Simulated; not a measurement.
# Si₂Se: single-point calculation

System: Si₂Se (P6/mmm, 3 atoms in the cell).
Method: DFT PBE, scalar-relativistic, plane waves, PAW, no spin polarisation.

The structure was made by a generator, so it may or may not be a known phase. Figures and captions count atoms from 1; the log counts them from 0 in places.

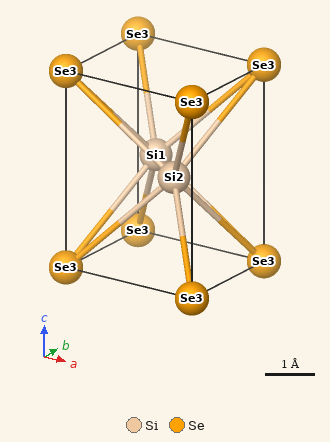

Fig. 1: The structure (ball-and-stick view of the cell of the calculation, seen slightly off an axis; atoms are numbered from 1 in the order of the input). Near neighbours in the crystal (not all of them lie inside the picture): Si has 6 Se at 3.14 Å and 3 Si at 2.37 Å; Se has 12 Si at 3.14 Å.

Input:
```yaml
crystal:
  lattice:
    - [4.10808348, 0.0, 0.0]
    - [-2.05404174, 3.55770466, 0.0]
    - [0.0, 0.0, 4.10904099]
  atoms:
    - { symbol: Si, position: [0.33333333, 0.66666667, 0.5] }
    - { symbol: Si, position: [0.66666667, 0.33333333, 0.5] }
    - { symbol: Se, position: [0.0, 0.0, 0.0] }
basis:
  ecutwfc: 420
kpoints:
  mp_grid: { grid: [6, 6, 4] }
hamiltonian:
  xc: pbe
scf:
  occupations: { method: gaussian, width: 0.1 }
  lower_state_search: "off"
output:
  forces: true
  stress: true
  eigenvalues: true
```

Run as:
```bash
dft run input.yaml --threads 1 --pin off --max-ram 2560MiB --backend cpu --events-out ev --progress --plain --runs-dir out
```

The program's output:
```
Engine: dft, x86_64-unknown-linux-gnu
Pseudopotentials: kind: paw
Pseudopotential: Si, paw, valence charge 4, recommended cutoff 420 eV (normal), Si.paw
Pseudopotential: Se, paw, valence charge 16, recommended cutoff 420 eV (normal), Se.paw
Functional definition: PBE
  parameter kappa = 0.804
  parameter beta = 0.06672455060314922
  exchange = pbe_x(kappa = kappa, mu = beta*pi^2/3)
  correlation = pbe_c(beta = beta)
Crystal: 3 atoms, lattice volume = 60.055 Å³
Basis set: ecut = 420 eV, 1177 PW (Γ), exchange–correlation on 60×60×60 points (8 copies of the dense FFT grid, shifted against one another)
Bands: 16, of which v1, the nominal top of the filled ones, is band 12 counted from 1 (11 counted from 0)
Symmetry: 24 space group operations
Space group: P6/mmm (ITA 191), of the structure as read, at distance tolerance 3.9e-5 Å
k-points: 21 of 144
Non-local potential: Si, projectors of the file, l = 0: 2, l = 1: 2, l = 2: 2
Non-local potential: Se, projectors of the file, l = 0: 2, l = 1: 2, l = 2: 3, l = 3: 1
PAW form: soft (Blöchl's): semilocal exchange-correlation on the pseudo side does not see the compensation charge
PAW one-centre angular grid: Si, 110 points (default); XC on 64 Gauss nodes
PAW one-centre angular grid: Se, 590 points (default); XC on 64 Gauss nodes
Initial density: superposition of atomic densities (neutral atoms: chi_scale 0, normalization atom), corrected by the library's trained network
Initial wavefunctions: pseudopotential atomic-orbital guess
Functional: x = pbe(κ = 0.804, μ = 0.2195149727645171), c = pbe(β = 0.06672455060314922)
SCF iter   1: F=—  HF=-6739.547814 eV  |F-HF|=—  |Δ(HF+E_count)|=         —  Δρ=6.70e-3  dr2=3.98e-2  ethr=1.77e-3  ⟨swp⟩=5.8  Hψ=1838  notcnv=0
preconditioner: auto → Resta (q_TF=auto, 2.342 Å⁻¹)  ε∞=5.6  [insulator: Δε(μ)=0.101 eV  Ē_g=8.332 eV  σ=0.100 eV  W_gap=0.53  n_scr=20 (ndim 8)  ℏωp=17.9 eV  f_vac=0.000  D(μ)=0.71/eV (n_scr^D=0)  ε∞_Penn≈5.6]
SCF iter   2: F=—  HF=-6739.540132 eV  |F-HF|=—  |Δ(HF+E_count)|=   7.68e-3  Δρ=3.21e-3  dr2=7.00e-3  ethr=1.66e-4  ⟨swp⟩=1.1  Hψ=506  notcnv=0  defer=1
preconditioner: auto → Kerker (q_TF=auto, 2.342 Å⁻¹)  [metal: Δε(μ)=0.085 eV  Ē_g=8.310 eV  σ=0.100 eV  W_gap=0.44  n_scr=20 (ndim 8)  ℏωp=17.9 eV  f_vac=0.000  D(μ)=0.71/eV (n_scr^D=0)]
SCF iter   3: F=—  HF=-6739.538868 eV  |F-HF|=—  |Δ(HF+E_count)|=   1.26e-3  Δρ=1.16e-3  dr2=1.10e-3  ethr=2.92e-5  ⟨swp⟩=2.0  Hψ=579  notcnv=0  defer=1
SCF iter   4: F=—  HF=-6739.538691 eV  |F-HF|=—  |Δ(HF+E_count)|=   1.77e-4  Δρ=3.47e-4  dr2=1.64e-4  ethr=4.57e-6  ⟨swp⟩=2.9  Hψ=601  notcnv=0  defer=1
SCF iter   5: F=—  HF=-6739.538672 eV  |F-HF|=—  |Δ(HF+E_count)|=   1.86e-5  Δρ=1.33e-4  dr2=2.07e-5  ethr=6.81e-7  ⟨swp⟩=2.7  Hψ=481  notcnv=0  defer=1
SCF iter   6: F=—  HF=-6739.538676 eV  |F-HF|=—  |Δ(HF+E_count)|=   3.37e-6  Δρ=3.33e-5  dr2=7.58e-7  ethr=8.63e-8  ⟨swp⟩=2.0  Hψ=482  notcnv=0  defer=1
SCF iter   7: F=-6739.538676 eV  HF=-6739.538676 eV  |F-HF|=2.96e-9  |Δ(HF+E_count)|=   1.65e-7  Δρ=6.53e-6  dr2=3.11e-8  ethr=4.17e-10  ⟨swp⟩=5.5  Hψ=1493  notcnv=0
SCF 1 converged in 7 iterations: F = -6739.538676 eV  dr2 = 3.11e-8
  greatest PAW one-centre occupation: 1.000 electrons in one spin orbital (limit 2), on the Se atom at site 2 (counted from 0), in its partial waves of l = 2
```

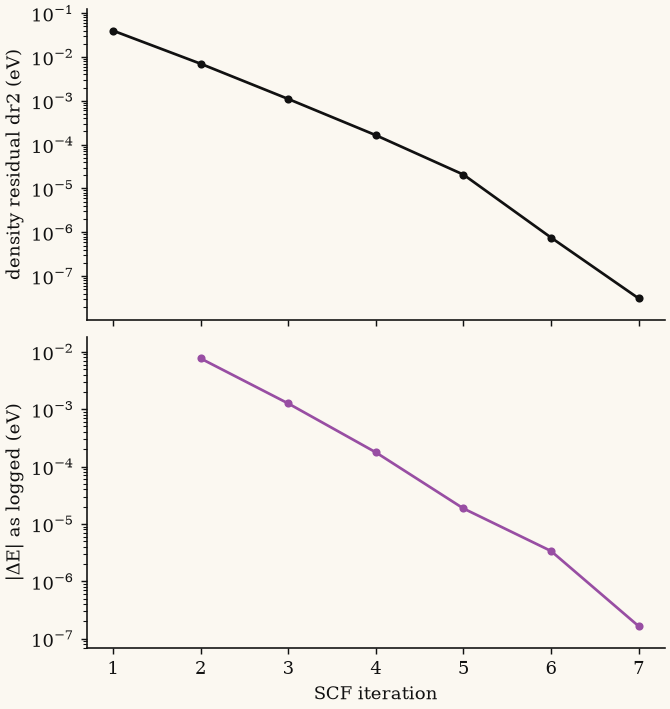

Fig. 2: Convergence of the self-consistent field: density residual dr2 and size of the energy change against the SCF iteration. The residual falls at every step.

```
SCF converged after 7 iterations
Free energy (F): -6739.538676 eV
Harris-Foulkes:  -6739.538676 eV  (|F-HF|=2.96e-9)
Internal energy: -6739.535074 eV  (E = F + TS)
E sigma→0 (E₀):  -6739.536875 eV
Entropy (-TS):   -0.003601 eV (-1.200 meV/atom)
Fermi energy:    8.078837 eV
--- Per-component energies (eV) ---
  E_band       = -359.263658
  E_kinetic    = 195.065620
  E_local      = -2710.026763  (includes V_loc(G=0)·N_el)
  E_nonlocal   = -543.779726
  E_hartree    = 1337.676189
  E_xc         = -213.470556
  E_vxc        = -190.114383  (∫ρ·V_xc dr)
  E_paw        = -2936.031541  (= ΣΔE_a)
  E_vpaw       = 214.237371  (= ΣTr[D̂ρ^β])
  E_aug_tail   = -0.000540  (compensation charges beyond the density's cutoff)
  E_ewald      = -1868.967758
  E_smearing   = -0.003601  (= −TS)
  E_closure    = -0.000000  (closes the sum)
  Σ components = -6739.538676   (vs F -6739.538676, Δ=0.00e0)
--- Forces (eV/Å), atoms counted from 1 ---
  atom   1  Si    -0.00000000     0.00000000     0.00000000
  atom   2  Si     0.00000000    -0.00000000     0.00000000
  atom   3  Se    -0.00000000    -0.00000000     0.00000000
  max |Σ_I F_I| component: 1.64e-31 eV/Å
--- Stress (GPa, compression-positive) ---
       -2.191582       0.000000      -0.000000
        0.000000      -2.191582      -0.000000
       -0.000000      -0.000000      -2.350608
  P = ⅓ Tr σ = -2.2446 GPa (-22.446 kbar)
--- Band table (eV; the first three rows and the last of 21) ---
  k-point 0: bands = ["-39.5149", "-39.5077", "-39.5077", "-39.4863", "-39.4863", "-5.8918", "-0.6779", "3.9908", "5.9121", "5.9121", "5.9703", "5.9703", "7.4705", "11.0106", "11.1166", "12.7461"]
  k-point 1: bands = ["-39.5148", "-39.5078", "-39.5078", "-39.4863", "-39.4863", "-5.4975", "-1.8425", "5.0526", "6.0610", "6.0610", "6.3454", "6.3454", "7.7476", "9.4772", "11.1143", "11.1143"]
  k-point 2: bands = ["-39.5147", "-39.5078", "-39.5078", "-39.4863", "-39.4863", "-4.8234", "-3.0833", "6.2264", "6.2264", "6.5622", "6.9074", "6.9074", "7.6306", "8.1056", "9.7619", "9.7619"]
  k-point 20: bands = ["-39.5146", "-39.5078", "-39.5078", "-39.4862", "-39.4862", "-4.2002", "0.0749", "0.0749", "2.0011", "3.7170", "3.7170", "8.8976", "11.3222", "11.3222", "12.5617", "12.5617"]
```

Results in brief:

```csv
quantity,value
outcome,converged
space group (tolerance 0.01 Å),P6/mmm (191)
electrons treated,24
free energy,−6739.5387 eV
Fermi energy,8.079 eV
gap on the k-point mesh,none (metallic)
pressure,−2.24 GPa
largest force (length of the vector),under 0.001 eV/Å
hardware,"1 thread of Intel Xeon (Granite Rapids), 32 GiB of memory available, shared host"
wall time,0.82 s
peak memory,0.35 GiB
```
